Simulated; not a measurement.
A series of calculations on SiH$_{5}$OBr

**1. Relaxation**

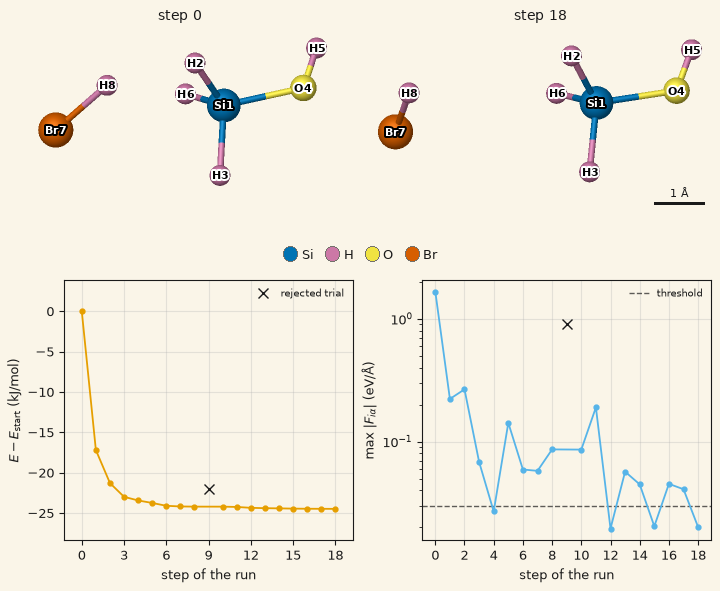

First and last geometry of a relaxation of SiH5OBr, with the history of the run. A ball-and-stick model, seen at a tilt.

The run was meant to prepare an end point of a later path (reaction) calculation, from a guessed geometry; whether the relaxed structure still is that end point isn't judged here.

Method: RHF/def2-SVP.

The input:
```yaml
crystal:
  periodic: [false, false, false]
  atoms:
    - { symbol: Si, position_ang: [-0.113528, 0.121774, -0.126427] }
    - { symbol: H, position_ang: [-0.127362, 0.083208, 1.343831] }
    - { symbol: H, position_ang: [1.276869, 0.249236, -0.589272] }
    - { symbol: O, position_ang: [-0.933423, 1.440317, -0.685706] }
    - { symbol: H, position_ang: [-1.875052, 1.483892, -0.631801] }
    - { symbol: H, position_ang: [-0.733552, -1.13023, -0.612104] }
    - { symbol: Br, position_ang: [1.618652, -2.48226, 1.490061] }
    - { symbol: H, position_ang: [0.913696, -1.297538, 2.050419] }
basis:
  gaussian: { orbitals: def2-SVP }
hamiltonian:
  xc: hf
relax:
  f_tol: 0.03
  max_steps: 50
```

Command:
```bash
dft run input.yaml --threads 1 --pin off --max-ram 2048MiB --backend cpu --events-out ev --progress --plain --runs-dir out
```

### Did the run converge, and what did it change?

It converged. Over 17 accepted moves (18 points after the start) the energy falls by 24.5 kJ/mol. The largest force component goes from 1.7 to 0.02 eV/Å. The line search rejected the trial step at point 9 of the run, counted from 0. The forces were under the threshold at step 4 (counted from 0), but the run went on from there. The atom that moves furthest after the best rigid fit is H8 (1.34 Å). Largest moves by element: H 1.34 Å, Br 0.42 Å, O 0.33 Å, Si 0.29 Å. Among the contacts that change: Si1–Br7 3.521 → 4.219 Å, Br7–H8 1.488 → 1.409 Å, Si1–H2 1.471 → 1.484 Å.

Limits of the set-up: Hartree-Fock leaves out electron correlation.

**2. Relaxation**

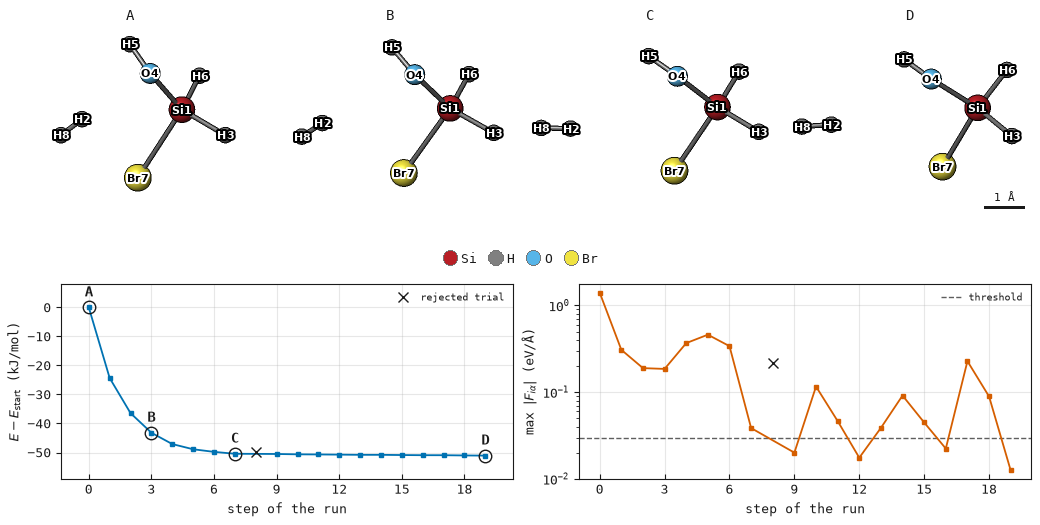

Frames of a relaxation of SiH5OBr, marked on the history of the run. Style: ball-and-stick. Shown at a tilt.

The run was meant to prepare an end point of a later path (reaction) calculation, from a guessed geometry; whether the relaxed structure still is that end point isn't judged here.

Computed with an electronic-structure code, RHF/def2-SVP. Settings: no spin polarisation; force threshold 0.03 eV/Å; at most 50 steps.

**Describe the path.**

Over 18 accepted moves (19 points after the start) the energy falls by 51.1 kJ/mol. Largest force component: 1.4 eV/Å at the start, 0.013 eV/Å at the end. The line search rejected the trial step at point 8 of the run, counted from 0. The forces were under the threshold at step 9 (counted from 0), but the run went on from there. The atom that moves furthest after the best rigid fit is H8 (1.36 Å). Largest moves by element: H 1.36 Å, Br 0.90 Å, Si 0.44 Å, O 0.42 Å. Among the contacts that change: Si1–Br7 2.289 → 2.239 Å, H2–H8 0.711 → 0.747 Å. Bond angles that change, for instance: O4–Si1–Br7 118.3° → 110.5°, H3–Si1–Br7 104.5° → 108.4°, O4–Si1–H6 108.8° → 111.9°. Among other motions, groups turn about Si1–O4 by about 25°. The run took 36 s on 1 thread of Arm Neoverse V2, with other jobs on the host, peak memory 0.17 GiB. From step 0 to 3: H2 moves most (0.58 Å), energy −43.2 kJ/mol. From step 3 to 7: H8 moves most (0.70 Å), energy −7.24 kJ/mol. From step 7 to 19: Br7 moves most (0.44 Å), energy −0.64 kJ/mol.

```tsv
step	E − E(0), kJ/mol	largest force component, eV/Å	note
0	0.00	1.4054	
1	-24.32	0.3079	
2	-36.43	0.1894	
3	-43.19	0.1854	
4	-47.09	0.3679	
5	-48.88	0.4602	
6	-49.78	0.3394	
7	-50.44	0.0385	
8	-49.89	0.2168	rejected
9	-50.51	0.0201	
10	-50.63	0.1161	
11	-50.67	0.0464	
12	-50.73	0.0175	
13	-50.80	0.0387	
14	-50.80	0.0914	
15	-50.88	0.0447	
16	-50.93	0.0224	
17	-50.93	0.2277	
18	-51.02	0.0891	
19	-51.07	0.0125
```

Limits of the set-up: Hartree-Fock leaves out electron correlation.

**3. Path**

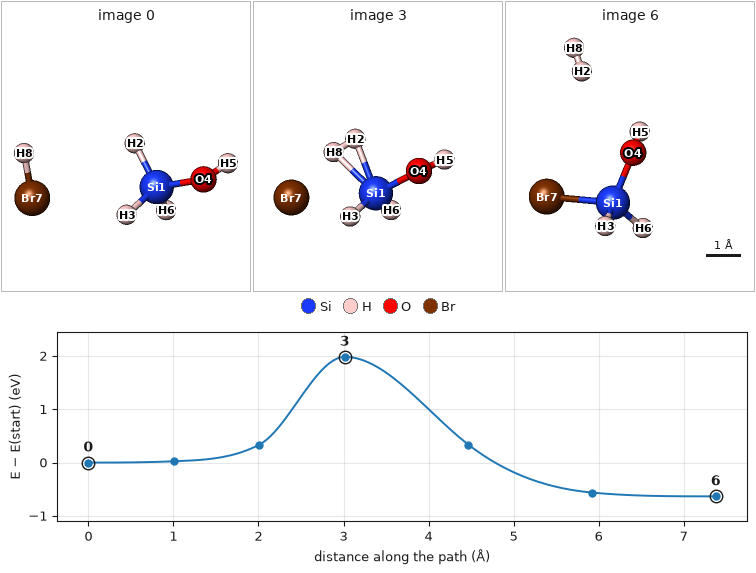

NEB run on SiH5OBr, made up at the start of SiH₄O and HBr. Images are numbered from 0 (start) to 6 (end). A ball-and-stick model, seen at a tilt.

The calculation used RHF/def2-SVP. Settings: 5 movable images; climbing image; force threshold 0.03 eV/Å; iteration limit 60; starting path through a guess of the saddle point.

Q: Read off the barrier and say what moves.

A: The highest point, image 3, lies 1.98 eV above the start and 2.62 eV above the end; the end is at −0.63 eV relative to the start. Breaking: Br7–H8 (1.41 → 2.00 at the top → 4.85 Å), Si1–H2 (1.48 → 1.74 at the top → 4.11 Å). Forming: H2–H8 (3.55 → 0.84 at the top → 0.75 Å), Si1–Br7 (4.22 → 2.85 at the top → 2.24 Å). The band is converged. At the top, the vibrational analysis gives one imaginary mode (608i cm⁻¹), as a transition state must have.

Limits of the set-up: the start holds two separate molecules, 3.6 Å apart at their closest, whose relative position is a soft coordinate and is computed without a dispersion correction; Hartree-Fock leaves out electron correlation.
